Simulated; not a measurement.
CH$_{5}$Cl$_{3}$Sn: molecular dynamics (part 1 of 5)

- system: CH$_{5}$Cl$_{3}$Sn
- method: RKS r2SCAN-D4/def2-SVP

It belongs to a series of runs on one base structure; here: dynamics from the highest image of the converged band. Figures and captions count atoms from 1; the log counts them from 0 in places.

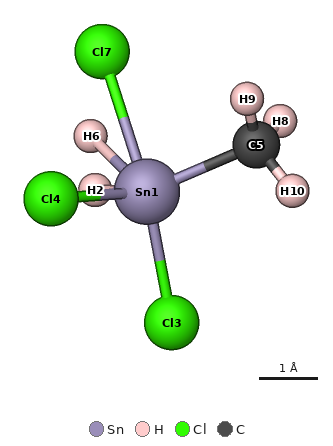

*The structure as given in the input (ball-and-stick view, seen at a tilt; atoms are numbered from 1 in the order of the input). Sticks mark near contacts.*

Input:
```yaml
crystal:
  periodic: [false, false, false]
  atoms:
    - { symbol: Sn, position_ang: [-0.328643, 0.381237, -0.441511] }
    - { symbol: H, position_ang: [-0.62268, -0.92944, -1.862458] }
    - { symbol: Cl, position_ang: [-2.702316, 0.56011, -0.399704] }
    - { symbol: Cl, position_ang: [0.328485, 2.363334, -1.486836] }
    - { symbol: C, position_ang: [0.215878, -0.019209, 1.581436] }
    - { symbol: H, position_ang: [0.309134, -1.120853, -1.820302] }
    - { symbol: Cl, position_ang: [1.877218, -0.970347, -1.245961] }
    - { symbol: H, position_ang: [0.263972, -1.109661, 1.699757] }
    - { symbol: H, position_ang: [1.207958, 0.424062, 1.741183] }
    - { symbol: H, position_ang: [-0.549009, 0.420765, 2.234396] }
basis:
  gaussian: { orbitals: def2-SVP }
hamiltonian:
  xc: r2scan
  dispersion: d4
md:
  timestep: 0.5
  n_steps: 200
  ensemble: nve
  temperature: 100.0
  initial_velocities: maxwell_boltzmann
  seed: 4214
```

Launched with:
```bash
dft run input.yaml --threads 4 --pin off --max-ram 5120MiB --backend cpu --events-out ev --progress --plain --runs-dir out
```

Log:
```
Engine: dft, aarch64-unknown-linux-gnu
Functional definition: r2SCAN
  parameter k0 = 0.174
  parameter k1 = 0.065
  parameter a1 = 4.9479
  exchange = r2scan_x(k0 = k0, k1 = k1, a1 = a1)
  correlation = r2scan_c
1324 factors; their error is unknown
mean field evaluation 1: about -44499.6639 eV, gradient 5.0e1 eV
mean field evaluation 2: about -44489.3677 eV, gradient 7.1e1 eV
mean field evaluation 4: about -44506.0206 eV, gradient 4.5e0 eV
mean field evaluation 8: about -44506.0750 eV, gradient 3.4e-1 eV
mean field evaluation 16: about -44506.0222 eV, gradient 1.6e-3 eV
mean field -44506.02219259 eV, -1635.5661483125 hartree, gradient 3.5e-5 eV, S^2 0.000000; 0 other end points of the search recorded, 0 dependent functions left out
the calculation of the forces begins
reference -44506.02220253 eV, -1635.5661486776 hartree; 42, 42 occupied and 77, 77 virtual orbitals, 1324 factors
md step     0: t =     0.00 fs  T =   100.0 K  F+E_penalty+E_count = -44506.09955067 eV  E_kin = 0.103408 eV  conserved = -44505.99614267 eV  (30 SCF iters)
these checks for a lower state are left out or cut short: starts, cluster_reference, orbital_swaps, neighbouring_geometries, increment
1324 factors; their error is unknown
mean field -44506.02088305 eV, -1635.5661001878 hartree, gradient 2.3e-5 eV, S^2 0.000000; 0 other end points of the search recorded, 0 dependent functions left out
the calculation of the forces begins
reference -44506.02089299 eV, -1635.5661005530 hartree; 42, 42 occupied and 77, 77 virtual orbitals, 1324 factors
md step     1: t =     0.50 fs  T =    98.8 K  F+E_penalty+E_count = -44506.09825320 eV  E_kin = 0.102128 eV  conserved = -44505.99612539 eV  (32 SCF iters)
[... from here on the SCF iterations and repeated set-up lines of each step are left out, up to the last step ...]
md step     2: t =     1.00 fs  T =    95.4 K  F+E_penalty+E_count = -44506.09470417 eV  E_kin = 0.098621 eV  conserved = -44505.99608295 eV  (32 SCF iters)
md step     3: t =     1.50 fs  T =    90.5 K  F+E_penalty+E_count = -44506.08956800 eV  E_kin = 0.093540 eV  conserved = -44505.99602823 eV  (32 SCF iters)
md step     4: t =     2.00 fs  T =    84.8 K  F+E_penalty+E_count = -44506.08370427 eV  E_kin = 0.087728 eV  conserved = -44505.99597644 eV  (32 SCF iters)
md step     5: t =     2.50 fs  T =    79.3 K  F+E_penalty+E_count = -44506.07793141 eV  E_kin = 0.081992 eV  conserved = -44505.99593962 eV  (31 SCF iters)
md step     6: t =     3.00 fs  T =    74.4 K  F+E_penalty+E_count = -44506.07283523 eV  E_kin = 0.076912 eV  conserved = -44505.99592354 eV  (32 SCF iters)
md step     7: t =     3.50 fs  T =    70.4 K  F+E_penalty+E_count = -44506.06867587 eV  E_kin = 0.072749 eV  conserved = -44505.99592665 eV  (32 SCF iters)
md step     8: t =     4.00 fs  T =    67.2 K  F+E_penalty+E_count = -44506.06541168 eV  E_kin = 0.069471 eV  conserved = -44505.99594108 eV  (32 SCF iters)
md step     9: t =     4.50 fs  T =    64.7 K  F+E_penalty+E_count = -44506.06282243 eV  E_kin = 0.066867 eV  conserved = -44505.99595568 eV  (32 SCF iters)
md step    10: t =     5.00 fs  T =    62.6 K  F+E_penalty+E_count = -44506.06068516 eV  E_kin = 0.064726 eV  conserved = -44505.99595966 eV  (32 SCF iters)
md step    11: t =     5.50 fs  T =    60.9 K  F+E_penalty+E_count = -44506.05894461 eV  E_kin = 0.062999 eV  conserved = -44505.99594603 eV  (32 SCF iters)
md step    12: t =     6.00 fs  T =    59.9 K  F+E_penalty+E_count = -44506.05782247 eV  E_kin = 0.061908 eV  conserved = -44505.99591427 eV  (32 SCF iters)
md step    13: t =     6.50 fs  T =    59.9 K  F+E_penalty+E_count = -44506.05782509 eV  E_kin = 0.061954 eV  conserved = -44505.99587118 eV  (32 SCF iters)
md step    14: t =     7.00 fs  T =    61.7 K  F+E_penalty+E_count = -44506.05963736 eV  E_kin = 0.063808 eV  conserved = -44505.99582914 eV  (31 SCF iters)
md step    15: t =     7.50 fs  T =    65.9 K  F+E_penalty+E_count = -44506.06392766 eV  E_kin = 0.068125 eV  conserved = -44505.99580221 eV  (31 SCF iters)
md step    16: t =     8.00 fs  T =    72.8 K  F+E_penalty+E_count = -44506.07112584 eV  E_kin = 0.075324 eV  conserved = -44505.99580168 eV  (31 SCF iters)
md step    17: t =     8.50 fs  T =    82.6 K  F+E_penalty+E_count = -44506.08125290 eV  E_kin = 0.085422 eV  conserved = -44505.99583082 eV  (31 SCF iters)
md step    18: t =     9.00 fs  T =    94.8 K  F+E_penalty+E_count = -44506.09387407 eV  E_kin = 0.097990 eV  conserved = -44505.99588363 eV  (31 SCF iters)
md step    19: t =     9.50 fs  T =   108.6 K  F+E_penalty+E_count = -44506.10819709 eV  E_kin = 0.112250 eV  conserved = -44505.99594671 eV  (31 SCF iters)
md step    20: t =    10.00 fs  T =   123.1 K  F+E_penalty+E_count = -44506.12328053 eV  E_kin = 0.127275 eV  conserved = -44505.99600598 eV  (31 SCF iters)
md step    21: t =    10.50 fs  T =   137.5 K  F+E_penalty+E_count = -44506.13826148 eV  E_kin = 0.142210 eV  conserved = -44505.99605157 eV  (31 SCF iters)
md step    22: t =    11.00 fs  T =   151.3 K  F+E_penalty+E_count = -44506.15251172 eV  E_kin = 0.156429 eV  conserved = -44505.99608314 eV  (31 SCF iters)
md step    23: t =    11.50 fs  T =   164.0 K  F+E_penalty+E_count = -44506.16565519 eV  E_kin = 0.169546 eV  conserved = -44505.99610962 eV  (31 SCF iters)
md step    24: t =    12.00 fs  T =   175.3 K  F+E_penalty+E_count = -44506.17744469 eV  E_kin = 0.181300 eV  conserved = -44505.99614431 eV  (31 SCF iters)
md step    25: t =    12.50 fs  T =   185.1 K  F+E_penalty+E_count = -44506.18756022 eV  E_kin = 0.191360 eV  conserved = -44505.99619980 eV  (31 SCF iters)
md step    26: t =    13.00 fs  T =   192.6 K  F+E_penalty+E_count = -44506.19542798 eV  E_kin = 0.199150 eV  conserved = -44505.99627825 eV  (31 SCF iters)
md step    27: t =    13.50 fs  T =   197.1 K  F+E_penalty+E_count = -44506.20018807 eV  E_kin = 0.203821 eV  conserved = -44505.99636674 eV  (31 SCF iters)
md step    28: t =    14.00 fs  T =   197.7 K  F+E_penalty+E_count = -44506.20088971 eV  E_kin = 0.204453 eV  conserved = -44505.99643676 eV  (31 SCF iters)
md step    29: t =    14.50 fs  T =   193.9 K  F+E_penalty+E_count = -44506.19691455 eV  E_kin = 0.200465 eV  conserved = -44505.99644985 eV  (31 SCF iters)
md step    30: t =    15.00 fs  T =   185.8 K  F+E_penalty+E_count = -44506.18852183 eV  E_kin = 0.192147 eV  conserved = -44505.99637523 eV  (31 SCF iters)
md step    31: t =    15.50 fs  T =   175.1 K  F+E_penalty+E_count = -44506.17726262 eV  E_kin = 0.181051 eV  conserved = -44505.99621179 eV  (31 SCF iters)
md step    32: t =    16.00 fs  T =   164.4 K  F+E_penalty+E_count = -44506.16595291 eV  E_kin = 0.169953 eV  conserved = -44505.99599980 eV  (31 SCF iters)
md step    33: t =    16.50 fs  T =   156.9 K  F+E_penalty+E_count = -44506.15803841 eV  E_kin = 0.162226 eV  conserved = -44505.99581227 eV  (31 SCF iters)
md step    34: t =    17.00 fs  T =   155.5 K  F+E_penalty+E_count = -44506.15649642 eV  E_kin = 0.160775 eV  conserved = -44505.99572149 eV  (31 SCF iters)
md step    35: t =    17.50 fs  T =   161.5 K  F+E_penalty+E_count = -44506.16276587 eV  E_kin = 0.167005 eV  conserved = -44505.99576059 eV  (31 SCF iters)
md step    36: t =    18.00 fs  T =   174.4 K  F+E_penalty+E_count = -44506.17626448 eV  E_kin = 0.180357 eV  conserved = -44505.99590726 eV  (30 SCF iters)
md step    37: t =    18.50 fs  T =   192.1 K  F+E_penalty+E_count = -44506.19472475 eV  E_kin = 0.198624 eV  conserved = -44505.99610103 eV  (32 SCF iters)
md step    38: t =    19.00 fs  T =   211.6 K  F+E_penalty+E_count = -44506.21509849 eV  E_kin = 0.218819 eV  conserved = -44505.99627908 eV  (28 SCF iters)
md step    39: t =    19.50 fs  T =   230.3 K  F+E_penalty+E_count = -44506.23452475 eV  E_kin = 0.238124 eV  conserved = -44505.99640060 eV  (32 SCF iters)
md step    40: t =    20.00 fs  T =   246.1 K  F+E_penalty+E_count = -44506.25097996 eV  E_kin = 0.254526 eV  conserved = -44505.99645384 eV  (31 SCF iters)
md step    41: t =    20.50 fs  T =   258.3 K  F+E_penalty+E_count = -44506.26350658 eV  E_kin = 0.267062 eV  conserved = -44505.99644440 eV  (30 SCF iters)
md step    42: t =    21.00 fs  T =   266.7 K  F+E_penalty+E_count = -44506.27214497 eV  E_kin = 0.275757 eV  conserved = -44505.99638836 eV  (31 SCF iters)
md step    43: t =    21.50 fs  T =   272.1 K  F+E_penalty+E_count = -44506.27770092 eV  E_kin = 0.281397 eV  conserved = -44505.99630412 eV  (31 SCF iters)
md step    44: t =    22.00 fs  T =   275.8 K  F+E_penalty+E_count = -44506.28145217 eV  E_kin = 0.285242 eV  conserved = -44505.99621001 eV  (31 SCF iters)
md step    45: t =    22.50 fs  T =   279.2 K  F+E_penalty+E_count = -44506.28484167 eV  E_kin = 0.288717 eV  conserved = -44505.99612429 eV  (31 SCF iters)
md step    46: t =    23.00 fs  T =   283.5 K  F+E_penalty+E_count = -44506.28918085 eV  E_kin = 0.293119 eV  conserved = -44505.99606220 eV  (31 SCF iters)
md step    47: t =    23.50 fs  T =   289.5 K  F+E_penalty+E_count = -44506.29539771 eV  E_kin = 0.299363 eV  conserved = -44505.99603504 eV  (31 SCF iters)
md step    48: t =    24.00 fs  T =   297.7 K  F+E_penalty+E_count = -44506.30385502 eV  E_kin = 0.307806 eV  conserved = -44505.99604931 eV  (31 SCF iters)
md step    49: t =    24.50 fs  T =   307.7 K  F+E_penalty+E_count = -44506.31425384 eV  E_kin = 0.318147 eV  conserved = -44505.99610657 eV  (31 SCF iters)
md step    50: t =    25.00 fs  T =   318.6 K  F+E_penalty+E_count = -44506.32562573 eV  E_kin = 0.329423 eV  conserved = -44505.99620283 eV  (31 SCF iters)
md step    51: t =    25.50 fs  T =   328.9 K  F+E_penalty+E_count = -44506.33642386 eV  E_kin = 0.340098 eV  conserved = -44505.99632599 eV  (31 SCF iters)
md step    52: t =    26.00 fs  T =   336.8 K  F+E_penalty+E_count = -44506.34474911 eV  E_kin = 0.348297 eV  conserved = -44505.99645186 eV  (31 SCF iters)
md step    53: t =    26.50 fs  T =   340.6 K  F+E_penalty+E_count = -44506.34876017 eV  E_kin = 0.352219 eV  conserved = -44505.99654082 eV  (31 SCF iters)
md step    54: t =    27.00 fs  T =   339.2 K  F+E_penalty+E_count = -44506.34730087 eV  E_kin = 0.350760 eV  conserved = -44505.99654080 eV  (31 SCF iters)
md step    55: t =    27.50 fs  T =   332.9 K  F+E_penalty+E_count = -44506.34068024 eV  E_kin = 0.344275 eV  conserved = -44505.99640572 eV  (31 SCF iters)
md step    56: t =    28.00 fs  T =   324.1 K  F+E_penalty+E_count = -44506.33130960 eV  E_kin = 0.335179 eV  conserved = -44505.99613068 eV  (31 SCF iters)
md step    57: t =    28.50 fs  T =   317.1 K  F+E_penalty+E_count = -44506.32369765 eV  E_kin = 0.327919 eV  conserved = -44505.99577885 eV  (29 SCF iters)
md step    58: t =    29.00 fs  T =   317.1 K  F+E_penalty+E_count = -44506.32340727 eV  E_kin = 0.327926 eV  conserved = -44505.99548093 eV  (31 SCF iters)
md step    59: t =    29.50 fs  T =   328.5 K  F+E_penalty+E_count = -44506.33504334 eV  E_kin = 0.339662 eV  conserved = -44505.99538142 eV  (31 SCF iters)
md step    60: t =    30.00 fs  T =   352.5 K  F+E_penalty+E_count = -44506.36010548 eV  E_kin = 0.364555 eV  conserved = -44505.99555039 eV  (31 SCF iters)
md step    61: t =    30.50 fs  T =   386.9 K  F+E_penalty+E_count = -44506.39597373 eV  E_kin = 0.400042 eV  conserved = -44505.99593135 eV  (31 SCF iters)
md step    62: t =    31.00 fs  T =   425.9 K  F+E_penalty+E_count = -44506.43675550 eV  E_kin = 0.440379 eV  conserved = -44505.99637674 eV  (31 SCF iters)
md step    63: t =    31.50 fs  T =   463.0 K  F+E_penalty+E_count = -44506.47551366 eV  E_kin = 0.478781 eV  conserved = -44505.99673258 eV  (31 SCF iters)
md step    64: t =    32.00 fs  T =   492.9 K  F+E_penalty+E_count = -44506.50661549 eV  E_kin = 0.509703 eV  conserved = -44505.99691254 eV  (31 SCF iters)
md step    65: t =    32.50 fs  T =   512.7 K  F+E_penalty+E_count = -44506.52711752 eV  E_kin = 0.530206 eV  conserved = -44505.99691179 eV  (31 SCF iters)
md step    66: t =    33.00 fs  T =   522.3 K  F+E_penalty+E_count = -44506.53691267 eV  E_kin = 0.540132 eV  conserved = -44505.99678026 eV  (31 SCF iters)
md step    67: t =    33.50 fs  T =   523.6 K  F+E_penalty+E_count = -44506.53801908 eV  E_kin = 0.541437 eV  conserved = -44505.99658208 eV  (31 SCF iters)
md step    68: t =    34.00 fs  T =   519.5 K  F+E_penalty+E_count = -44506.53359828 eV  E_kin = 0.537229 eV  conserved = -44505.99636914 eV  (31 SCF iters)
md step    69: t =    34.50 fs  T =   513.4 K  F+E_penalty+E_count = -44506.52711432 eV  E_kin = 0.530940 eV  conserved = -44505.99617460 eV  (31 SCF iters)
md step    70: t =    35.00 fs  T =   508.4 K  F+E_penalty+E_count = -44506.52176709 eV  E_kin = 0.525749 eV  conserved = -44505.99601789 eV  (31 SCF iters)
md step    71: t =    35.50 fs  T =   506.9 K  F+E_penalty+E_count = -44506.52013817 eV  E_kin = 0.524225 eV  conserved = -44505.99591358 eV  (31 SCF iters)
md step    72: t =    36.00 fs  T =   510.6 K  F+E_penalty+E_count = -44506.52392467 eV  E_kin = 0.528046 eV  conserved = -44505.99587869 eV  (31 SCF iters)
md step    73: t =    36.50 fs  T =   520.0 K  F+E_penalty+E_count = -44506.53367967 eV  E_kin = 0.537751 eV  conserved = -44505.99592869 eV  (31 SCF iters)
md step    74: t =    37.00 fs  T =   534.3 K  F+E_penalty+E_count = -44506.54860178 eV  E_kin = 0.552535 eV  conserved = -44505.99606679 eV  (31 SCF iters)
md step    75: t =    37.50 fs  T =   551.5 K  F+E_penalty+E_count = -44506.56653053 eV  E_kin = 0.570260 eV  conserved = -44505.99627066 eV  (31 SCF iters)
md step    76: t =    38.00 fs  T =   568.5 K  F+E_penalty+E_count = -44506.58434050 eV  E_kin = 0.587856 eV  conserved = -44505.99648493 eV  (29 SCF iters)
md step    77: t =    38.50 fs  T =   582.4 K  F+E_penalty+E_count = -44506.59882686 eV  E_kin = 0.602198 eV  conserved = -44505.99662888 eV  (31 SCF iters)
md step    78: t =    39.00 fs  T =   591.2 K  F+E_penalty+E_count = -44506.60793611 eV  E_kin = 0.611310 eV  conserved = -44505.99662615 eV  (31 SCF iters)
md step    79: t =    39.50 fs  T =   595.1 K  F+E_penalty+E_count = -44506.61187107 eV  E_kin = 0.615417 eV  conserved = -44505.99645423 eV  (31 SCF iters)
md step    80: t =    40.00 fs  T =   596.8 K  F+E_penalty+E_count = -44506.61335289 eV  E_kin = 0.617171 eV  conserved = -44505.99618147 eV  (30 SCF iters)
md step    81: t =    40.50 fs  T =   600.1 K  F+E_penalty+E_count = -44506.61652455 eV  E_kin = 0.620572 eV  conserved = -44505.99595267 eV  (31 SCF iters)
md step    82: t =    41.00 fs  T =   608.1 K  F+E_penalty+E_count = -44506.62477188 eV  E_kin = 0.628865 eV  conserved = -44505.99590715 eV  (31 SCF iters)
md step    83: t =    41.50 fs  T =   621.4 K  F+E_penalty+E_count = -44506.63868358 eV  E_kin = 0.642604 eV  conserved = -44505.99607993 eV  (31 SCF iters, 3 dispersion substeps)
md step    84: t =    42.00 fs  T =   637.4 K  F+E_penalty+E_count = -44506.65554385 eV  E_kin = 0.659167 eV  conserved = -44505.99637692 eV  (31 SCF iters, 3 dispersion substeps)
md step    85: t =    42.50 fs  T =   651.9 K  F+E_penalty+E_count = -44506.67072415 eV  E_kin = 0.674081 eV  conserved = -44505.99664283 eV  (31 SCF iters, 3 dispersion substeps)
md step    86: t =    43.00 fs  T =   660.7 K  F+E_penalty+E_count = -44506.68000374 eV  E_kin = 0.683245 eV  conserved = -44505.99675906 eV  (31 SCF iters, 3 dispersion substeps)
md step    87: t =    43.50 fs  T =   662.1 K  F+E_penalty+E_count = -44506.68139234 eV  E_kin = 0.684696 eV  conserved = -44505.99669616 eV  (31 SCF iters, 3 dispersion substeps)
md step    88: t =    44.00 fs  T =   656.8 K  F+E_penalty+E_count = -44506.67565682 eV  E_kin = 0.679158 eV  conserved = -44505.99649880 eV  (31 SCF iters, 3 dispersion substeps)
md step    89: t =    44.50 fs  T =   647.4 K  F+E_penalty+E_count = -44506.66570881 eV  E_kin = 0.669468 eV  conserved = -44505.99624105 eV  (31 SCF iters, 3 dispersion substeps)
md step    90: t =    45.00 fs  T =   637.8 K  F+E_penalty+E_count = -44506.65549132 eV  E_kin = 0.659500 eV  conserved = -44505.99599096 eV  (31 SCF iters, 3 dispersion substeps)
md step    91: t =    45.50 fs  T =   631.6 K  F+E_penalty+E_count = -44506.64891226 eV  E_kin = 0.653118 eV  conserved = -44505.99579424 eV  (32 SCF iters, 3 dispersion substeps)
md step    92: t =    46.00 fs  T =   631.9 K  F+E_penalty+E_count = -44506.64908422 eV  E_kin = 0.653407 eV  conserved = -44505.99567763 eV  (32 SCF iters, 3 dispersion substeps)
md step    93: t =    46.50 fs  T =   640.4 K  F+E_penalty+E_count = -44506.65787067 eV  E_kin = 0.662217 eV  conserved = -44505.99565348 eV  (32 SCF iters, 3 dispersion substeps)
md step    94: t =    47.00 fs  T =   657.5 K  F+E_penalty+E_count = -44506.67565645 eV  E_kin = 0.679930 eV  conserved = -44505.99572691 eV  (32 SCF iters, 3 dispersion substeps)
md step    95: t =    47.50 fs  T =   682.1 K  F+E_penalty+E_count = -44506.70126049 eV  E_kin = 0.705365 eV  conserved = -44505.99589570 eV  (30 SCF iters, 3 dispersion substeps)
md step    96: t =    48.00 fs  T =   711.6 K  F+E_penalty+E_count = -44506.73198499 eV  E_kin = 0.735837 eV  conserved = -44505.99614772 eV  (31 SCF iters, 3 dispersion substeps)
md step    97: t =    48.50 fs  T =   742.1 K  F+E_penalty+E_count = -44506.76385319 eV  E_kin = 0.767401 eV  conserved = -44505.99645170 eV  (30 SCF iters, 3 dispersion substeps)
md step    98: t =    49.00 fs  T =   769.2 K  F+E_penalty+E_count = -44506.79214063 eV  E_kin = 0.795388 eV  conserved = -44505.99675295 eV  (31 SCF iters, 3 dispersion substeps)
md step    99: t =    49.50 fs  T =   788.4 K  F+E_penalty+E_count = -44506.81226786 eV  E_kin = 0.815293 eV  conserved = -44505.99697448 eV  (31 SCF iters, 3 dispersion substeps)
md step   100: t =    50.00 fs  T =   796.8 K  F+E_penalty+E_count = -44506.82101380 eV  E_kin = 0.823981 eV  conserved = -44505.99703325 eV  (31 SCF iters, 3 dispersion substeps)
md step   101: t =    50.50 fs  T =   793.8 K  F+E_penalty+E_count = -44506.81776370 eV  E_kin = 0.820885 eV  conserved = -44505.99687858 eV  (31 SCF iters, 3 dispersion substeps)
md step   102: t =    51.00 fs  T =   782.0 K  F+E_penalty+E_count = -44506.80521187 eV  E_kin = 0.808676 eV  conserved = -44505.99653592 eV  (31 SCF iters, 3 dispersion substeps)
md step   103: t =    51.50 fs  T =   766.6 K  F+E_penalty+E_count = -44506.78887884 eV  E_kin = 0.792753 eV  conserved = -44505.99612616 eV  (31 SCF iters, 3 dispersion substeps)
md step   104: t =    52.00 fs  T =   753.7 K  F+E_penalty+E_count = -44506.77523084 eV  E_kin = 0.779414 eV  conserved = -44505.99581707 eV  (31 SCF iters, 3 dispersion substeps)
md step   105: t =    52.50 fs  T =   747.9 K  F+E_penalty+E_count = -44506.76914137 eV  E_kin = 0.773414 eV  conserved = -44505.99572726 eV  (31 SCF iters, 3 dispersion substeps)
md step   106: t =    53.00 fs  T =   750.7 K  F+E_penalty+E_count = -44506.77211201 eV  E_kin = 0.776259 eV  conserved = -44505.99585312 eV  (31 SCF iters, 3 dispersion substeps)
md step   107: t =    53.50 fs  T =   760.3 K  F+E_penalty+E_count = -44506.78229315 eV  E_kin = 0.786207 eV  conserved = -44505.99608582 eV  (32 SCF iters, 3 dispersion substeps)
md step   108: t =    54.00 fs  T =   773.4 K  F+E_penalty+E_count = -44506.79607376 eV  E_kin = 0.799776 eV  conserved = -44505.99629772 eV  (32 SCF iters, 3 dispersion substeps)
md step   109: t =    54.50 fs  T =   786.8 K  F+E_penalty+E_count = -44506.81001644 eV  E_kin = 0.813600 eV  conserved = -44505.99641600 eV  (32 SCF iters, 3 dispersion substeps)
md step   110: t =    55.00 fs  T =   798.4 K  F+E_penalty+E_count = -44506.82203564 eV  E_kin = 0.825600 eV  conserved = -44505.99643612 eV  (32 SCF iters, 3 dispersion substeps)
md step   111: t =    55.50 fs  T =   807.6 K  F+E_penalty+E_count = -44506.83156236 eV  E_kin = 0.835171 eV  conserved = -44505.99639109 eV  (31 SCF iters, 3 dispersion substeps)
```

Timing: the r2SCAN-D4/def2-SVP dynamics run behind this (10 atoms in its input) took 17 min on 4 threads of Arm Neoverse N1, with a peak memory of 0.25 GiB. The host was shared, and the program was a development build.
